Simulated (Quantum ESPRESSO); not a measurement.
# GaAs, zinc blende or diamond type, strained in the (001) plane: a series in biaxial strain in the plane, part 4 of 6

Aim: how the results for GaAs, zinc blende or diamond type, strained in the (001) plane change with biaxial strain in the plane.

Quantum ESPRESSO 7.5; plane-wave DFT, PBE, GBRV ultrasoft pseudopotentials.

So far. Step 2 (Relaxing cell and ions of the reference):  The last row is no step: it is a fresh SCF in the final cell with a new plane-wave basis, +0 meV from the row before. Step 3 (Variable-cell relaxation, -4 %):  The last row is no step: it is a fresh SCF in the final cell with a new plane-wave basis, -4 meV from the row before.

## Step 6: Variable-cell relaxation, -3 %

Input file m1.relax.in:

```
&control
  prefix = 'm1.relax'
  outdir = './out'
  pseudo_dir = './pseudo'
  nstep = 40
  forc_conv_thr = 0.001
  calculation = 'vc-relax'
/
&system
  ibrav = 0
  nat = 4
  ntyp = 2
  ecutwfc = 50
  ecutrho = 250
  occupations = 'fixed'
/
&electrons
  conv_thr = 1e-10
  mixing_beta = 0.6
  electron_maxstep = 120
/
&ions
/
&cell
  cell_dofree = 'z'
  press_conv_thr = 0.3
/
ATOMIC_SPECIES
  Ga  69.7230  ga_pbe_v1.4.uspp.F.UPF
  As  74.9216  as_pbe_v1.uspp.F.UPF
CELL_PARAMETERS angstrom
  3.94642556411000 0.00000000000000 0.00000000000000
  0.00000000000000 3.94642556411000 0.00000000000000
  0.00000000000000 0.00000000000000 5.73360483900000
ATOMIC_POSITIONS crystal
  Ga  0.000000000000 0.000000000000 0.000000000000
  As  0.500000000000 0.000000000000 0.250000001500
  Ga  0.500000000000 0.500000000000 0.500000000000
  As  0.000000000000 0.500000000000 0.749999998500
K_POINTS automatic
  6 6 6 0 0 0
```

Run with:

```bash
OMP_NUM_THREADS=1 mpirun -n 4 pw.x -nk 4 -in m1.relax.in > m1.relax.out
```

Log:

```text
[banner, memory and clock lines left out]
Program PWSCF v.7.5 starts
[...]
Message from routine setup:
[...]
number of electrons       =        48.00
     number of Kohn-Sham states=           24
     kinetic-energy cutoff     =      50.0000  Ry
     charge density cutoff     =     250.0000  Ry
[...]
number of k points=    40
[...]
Dense  grid:    40179 G-vectors     FFT dimensions: (  40,  40,  60)
[...]
Starting wfcs are   32 randomized atomic wfcs
[...]
estimated scf accuracy    <      12.29104821 Ry
[...]
estimated scf accuracy    <       7.07242732 Ry
[...]
estimated scf accuracy    <       0.50414454 Ry
[...]
estimated scf accuracy    <       0.02195735 Ry
[...]
estimated scf accuracy    <       0.00041178 Ry
[...]
estimated scf accuracy    <       0.00026215 Ry
[...]
estimated scf accuracy    <       0.00008564 Ry
[...]
estimated scf accuracy    <       0.00000381 Ry
[...]
estimated scf accuracy    <       0.00000095 Ry
[...]
estimated scf accuracy    <       0.00000017 Ry
[...]
estimated scf accuracy    <       0.00000001 Ry
[...]
estimated scf accuracy    <          3.0E-09 Ry
[...]
estimated scf accuracy    <          4.5E-10 Ry
[...]
highest occupied level (ev):     7.4957
!    total energy              =    -911.32692237 Ry
     estimated scf accuracy    <          9.1E-11 Ry
[...]
one-electron contribution =    -811.83825681 Ry
     hartree contribution      =     422.10577850 Ry
     xc contribution           =    -160.33948897 Ry
     ewald contribution        =    -361.25495508 Ry
     convergence has been achieved in  14 iterations
[...]
Total force =     0.000000     Total SCF correction =     0.000001
[...]
estimated scf accuracy    <       0.00000340 Ry
[...]
estimated scf accuracy    <       0.00000046 Ry
[...]
estimated scf accuracy    <       0.00000007 Ry
[...]
estimated scf accuracy    <          4.9E-09 Ry
[...]
estimated scf accuracy    <          3.5E-10 Ry
[...]
highest occupied level (ev):     7.4398
!    total energy              =    -911.32750463 Ry
     estimated scf accuracy    <          7.1E-11 Ry
[...]
one-electron contribution =    -812.88392417 Ry
     hartree contribution      =     422.52351121 Ry
     xc contribution           =    -160.32746399 Ry
     ewald contribution        =    -360.63962767 Ry
     convergence has been achieved in   6 iterations
[...]
Total force =     0.000000     Total SCF correction =     0.000000
[...]
estimated scf accuracy    <       0.00000754 Ry
[...]
estimated scf accuracy    <       0.00000102 Ry
[...]
estimated scf accuracy    <       0.00000017 Ry
[...]
estimated scf accuracy    <       0.00000001 Ry
[...]
estimated scf accuracy    <          8.3E-10 Ry
[...]
estimated scf accuracy    <          1.6E-10 Ry
[...]
estimated scf accuracy    <          4.4E-12 Ry
[...]
estimated scf accuracy    <          3.9E-12 Ry
[...]
highest occupied level (ev):     7.3574
!    total energy              =    -911.32811554 Ry
     estimated scf accuracy    <          1.9E-13 Ry
[...]
one-electron contribution =    -814.43426109 Ry
     hartree contribution      =     423.14265204 Ry
     xc contribution           =    -160.30952042 Ry
     ewald contribution        =    -359.72698607 Ry
     convergence has been achieved in   9 iterations
[...]
Total force =     0.000000     Total SCF correction =     0.000000
[...]
estimated scf accuracy    <       0.00001575 Ry
[...]
estimated scf accuracy    <       0.00000215 Ry
[...]
estimated scf accuracy    <       0.00000035 Ry
[...]
estimated scf accuracy    <       0.00000002 Ry
[...]
estimated scf accuracy    <          1.8E-09 Ry
[...]
estimated scf accuracy    <          4.2E-10 Ry
[...]
estimated scf accuracy    <          1.0E-11 Ry
[...]
estimated scf accuracy    <          1.1E-11 Ry
[...]
highest occupied level (ev):     7.2400
!    total energy              =    -911.32845333 Ry
     estimated scf accuracy    <          1.8E-13 Ry
[...]
one-electron contribution =    -816.65921988 Ry
     hartree contribution      =     424.03109027 Ry
     xc contribution           =    -160.28362273 Ry
     ewald contribution        =    -358.41670099 Ry
     convergence has been achieved in   9 iterations
[...]
Total force =     0.000000     Total SCF correction =     0.000000
[...]
estimated scf accuracy    <          7.8E-09 Ry
[...]
estimated scf accuracy    <          1.1E-09 Ry
[...]
estimated scf accuracy    <          1.7E-10 Ry
[...]
estimated scf accuracy    <          1.5E-11 Ry
[...]
estimated scf accuracy    <          1.3E-12 Ry
[...]
highest occupied level (ev):     7.2375
!    total energy              =    -911.32845350 Ry
     estimated scf accuracy    <          3.9E-13 Ry
[...]
one-electron contribution =    -816.70846040 Ry
     hartree contribution      =     424.05074424 Ry
     xc contribution           =    -160.28304710 Ry
     ewald contribution        =    -358.38769023 Ry
     convergence has been achieved in   6 iterations
[...]
Total force =     0.000000     Total SCF correction =     0.000000
[...]
number of electrons       =        48.00
     number of Kohn-Sham states=           24
     kinetic-energy cutoff     =      50.0000  Ry
     charge density cutoff     =     250.0000  Ry
[...]
number of k points=    40
[...]
Dense  grid:    41251 G-vectors     FFT dimensions: (  40,  40,  60)
[...]
Starting wfcs are   32 randomized atomic wfcs
[...]
estimated scf accuracy    <      14.31142247 Ry
[...]
estimated scf accuracy    <       9.03333855 Ry
[...]
estimated scf accuracy    <       0.76685259 Ry
[...]
estimated scf accuracy    <       0.08761711 Ry
[...]
estimated scf accuracy    <       0.00176718 Ry
[...]
estimated scf accuracy    <       0.00140813 Ry
[...]
estimated scf accuracy    <       0.00008730 Ry
[...]
estimated scf accuracy    <       0.00004029 Ry
[...]
estimated scf accuracy    <       0.00001922 Ry
[...]
estimated scf accuracy    <       0.00000139 Ry
[...]
estimated scf accuracy    <       0.00000137 Ry
[...]
estimated scf accuracy    <       0.00000112 Ry
[...]
estimated scf accuracy    <       0.00000324 Ry
[...]
estimated scf accuracy    <       0.00000271 Ry
[...]
estimated scf accuracy    <       0.00000026 Ry
[...]
estimated scf accuracy    <       0.00000005 Ry
[...]
estimated scf accuracy    <          8.9E-10 Ry
[...]
estimated scf accuracy    <          3.0E-10 Ry
[...]
estimated scf accuracy    <          3.7E-11 Ry
[...]
estimated scf accuracy    <          1.8E-11 Ry
[...]
highest occupied level (ev):     7.2374
!    total energy              =    -911.32865941 Ry
     estimated scf accuracy    <          2.7E-13 Ry
[...]
one-electron contribution =    -816.70869800 Ry
     hartree contribution      =     424.05066012 Ry
     xc contribution           =    -160.28293131 Ry
     ewald contribution        =    -358.38769022 Ry
     convergence has been achieved in  21 iterations
[...]
```

It took 1.7 min on 4 MPI ranks of Arm Neoverse V2, shared host; peak memory 0.46 GiB.

Relaxation path:

| step | energy less that of the first step (eV) | largest force (eV/Å) | volume (Å³) |
| --- | --- | --- | --- |
| 1 | 0.0000 | 0.0000 | 89.30 |
| 2 | -0.0079 | 0.0000 | 89.76 |
| 3 | -0.0162 | 0.0000 | 90.46 |
| 4 | -0.0208 | 0.0000 | 91.47 |
| 5 | -0.0208 | 0.0000 | 91.49 |
| 6 | -0.0236 | 0.0000 | 91.49 |

| conventional cell, symmetrised | before | after | change |
| --- | --- | --- | --- |
| a (Å) | 3.946 | 3.946 | -0.0 % |
| b (Å) | 3.946 | 3.946 | -0.0 % |
| c (Å) | 5.734 | 5.875 | +2.5 % |
| volume (Å³/atom) | 22.32 | 22.87 | +2.5 % |

Final coordinates:

```xyz
4
Lattice="3.9464 0.0000 0.0000 0.0000 3.9464 0.0000 0.0000 0.0000 5.8747" Properties=species:S:1:pos:R:3 pbc="T T T"
Ga    0.0000    0.0000    0.0000
As    1.9732    0.0000    1.4687
Ga    1.9732    1.9732    2.9374
As    0.0000    1.9732    4.4060
```

 The last row is no step: it is a fresh SCF in the final cell with a new plane-wave basis, -3 meV from the row before.

Numbers from this step:

| Quantity | Value |
| --- | --- |
| free energy | -12399.2581 eV |
| valence top, on the run's zero | 7.237 eV |

## Step 7: Ground state, -3 %

Input file m1.scf.in:

```
&control
  prefix = 'm1.scf'
  outdir = './out'
  pseudo_dir = './pseudo'
  calculation = 'scf'
  tprnfor = .true.
/
&system
  ibrav = 0
  nat = 4
  ntyp = 2
  ecutwfc = 40
  ecutrho = 200
  occupations = 'fixed'
  nbnd = 28
/
&electrons
  conv_thr = 1e-09
  mixing_beta = 0.6
  electron_maxstep = 120
/
ATOMIC_SPECIES
  Ga  69.7230  ga_pbe_v1.4.uspp.F.UPF
  As  74.9216  as_pbe_v1.uspp.F.UPF
CELL_PARAMETERS angstrom
  3.94642556400000 0.00000000000000 0.00000000000000
  0.00000000000000 3.94642556400000 0.00000000000000
  0.00000000000000 0.00000000000000 5.87470414400000
ATOMIC_POSITIONS crystal
  Ga  0.000000000000 0.000000000000 0.000000000000
  As  0.500000000000 0.000000000000 0.249999999200
  Ga  0.500000000000 0.500000000000 0.500000000000
  As  0.000000000000 0.500000000000 0.750000000800
K_POINTS automatic
  6 6 6 0 0 0
```

Run with:

```bash
OMP_NUM_THREADS=1 mpirun -n 4 pw.x -nk 4 -in m1.scf.in > m1.scf.out
```

Log:

```text
[banner, memory and clock lines left out]
Program PWSCF v.7.5 starts
[...]
Message from routine setup:
[...]
number of electrons       =        48.00
     number of Kohn-Sham states=           28
     kinetic-energy cutoff     =      40.0000  Ry
     charge density cutoff     =     200.0000  Ry
[...]
number of k points=    40
[...]
Dense  grid:    29533 G-vectors     FFT dimensions: (  36,  36,  50)
[...]
Starting wfcs are   32 randomized atomic wfcs
[...]
estimated scf accuracy    <      12.83497180 Ry
[...]
estimated scf accuracy    <       7.70505968 Ry
[...]
estimated scf accuracy    <       0.52271398 Ry
[...]
estimated scf accuracy    <       0.09099316 Ry
[...]
estimated scf accuracy    <       0.00019629 Ry
[...]
estimated scf accuracy    <       0.00010686 Ry
[...]
estimated scf accuracy    <       0.00004261 Ry
[...]
estimated scf accuracy    <       0.00000953 Ry
[...]
estimated scf accuracy    <       0.00000159 Ry
[...]
estimated scf accuracy    <          8.4E-09 Ry
[...]
estimated scf accuracy    <          7.9E-09 Ry
[...]
highest occupied, lowest unoccupied level (ev):     7.2382    7.5401
!    total energy              =    -911.32318286 Ry
     estimated scf accuracy    <          4.2E-10 Ry
[...]
one-electron contribution =    -816.71010364 Ry
     hartree contribution      =     424.06067096 Ry
     xc contribution           =    -160.28605995 Ry
     ewald contribution        =    -358.38769023 Ry
     convergence has been achieved in  12 iterations
[...]
Total force =     0.000000     Total SCF correction =     0.000002
[...]
```

It took 14 s on 4 MPI ranks; peak memory 0.37 GiB; 55 s of CPU time.

Numbers from this step:

* free energy: -12399.1836 eV
* valence top, on the run's zero: 7.238 eV
* conduction bottom, on the run's zero: 7.540 eV
* gap by band count: 0.3019 eV

## Step 8: Complex band structure, -3 %

Input file m1.cbs.in:

```
&inputcond
  outdir = './out'
  prefixl = 'm1.scf'
  band_file = 'm1.cbs'
  ikind = 0
  ewind = 4.0
  epsproj = 1e-05
  nz1 = 7
  energy0 = 3.0
  denergy = -0.1
/
3
  0.00000000 0.00000000 1.00000000
  0.50000000 0.00000000 1.00000000
  0.50000000 0.50000000 1.00000000
41
```

Run with:

```bash
OMP_NUM_THREADS=1 mpirun -n 4 pwcond.x -in m1.cbs.in > m1.cbs.out
```

Log:

```text
[banner, memory and clock lines left out]
Program PWCOND v.7.5 starts
[citation notice left out]

[...]
./out/m1.scf.save/

     IMPORTANT: XC functional enforced from input :
     Exchange-correlation= PBE
                           (   1   4   3   4   0   0   0)
     Any further DFT definition will be discarded
     Please, verify this is what you really want

     Reading collected, re-writing distributed wavefunctions

===== INPUT FILE containing the left lead =====

     GEOMETRY:

     lattice parameter (alat)  =       7.4577  a.u.
[...]
0.4127146   0.0000000   2.9000000
 Left moving states:
   k1(2pi/a)   k2(2pi/a)   E-Ef (eV)
  -0.4127146  -0.0000000   2.9000000
[... further energies and points left out ...]
---  E-Ef =   -0.9000000  k =    0.5000000   0.5000000
---  ie =         40  ik =          3
 Nchannels of the left tip =            0
 Right moving states:
   k1(2pi/a)   k2(2pi/a)   E-Ef (eV)
 Left moving states:
   k1(2pi/a)   k2(2pi/a)   E-Ef (eV)

---  E-Ef =   -1.0000000  k =    0.5000000   0.5000000
---  ie =         41  ik =          3
 Nchannels of the left tip =            0
 Right moving states:
   k1(2pi/a)   k2(2pi/a)   E-Ef (eV)
 Left moving states:
   k1(2pi/a)   k2(2pi/a)   E-Ef (eV)

[...]
```

Wall time 2.4 min (4 MPI ranks); peak memory 0.31 GiB.

K across = (0, 0) in the cell's reciprocal vectors; values within 0.0025 1/Å of each other count once, columns are sorted by size at each energy, a dash where no further value was kept. The Im kz of the slowest decaying states by energy, zero at the highest filled level of the SCF mesh:

| energy (eV) | decay 1 (Å⁻¹) | decay 2 (Å⁻¹) | decay 3 (Å⁻¹) |
| --- | --- | --- | --- |
| -1.000 | 0.802 | 1.56 | 1.92 |
| -0.500 | 0.722 | 1.53 | 1.87 |
| 0.000 | 0.012 | 0.037 | 0.633 |
| 0.500 | 0.189 | 0.529 | 1.46 |
| 1.000 | 0.238 | 0.397 | 1.43 |
| 1.500 | 0.174 | 0.255 | 1.39 |
| 2.000 | 0.251 | 1.35 | 1.62 |
| 2.500 | 0.228 | 1.31 | 1.57 |
| 3.000 | 0.181 | 1.27 | 1.52 |

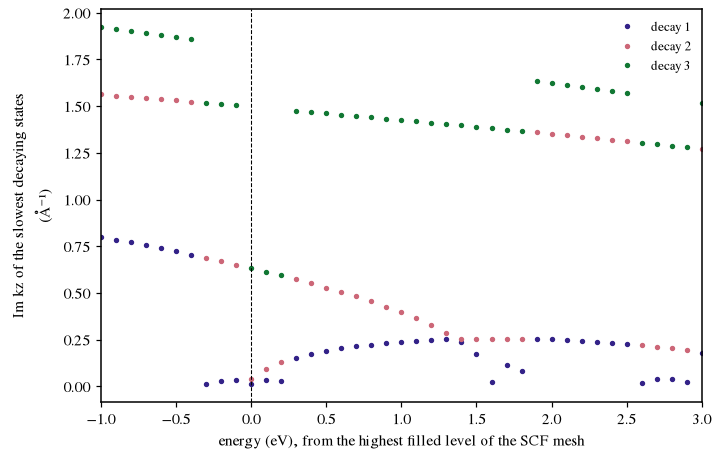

Im kz of the slowest decaying states against energy.

[end of part 4 of 6]

[Logs are printed without paths, hosts, clocks, repeated set-up lines and the standing remarks that a program may print on its own settings, such as how far it seeks lower states.]

[Hosts, paths, dates, database ids (printed as entryN), source tags and the programs' standing remarks are cut or masked in the printed files.]

[Maps of the electrostatic potential energy from the unnamed code leave out the sawtooth potential of an applied field or a dipole correction, so their vacuum need not be flat; planar profiles and work functions include it.]
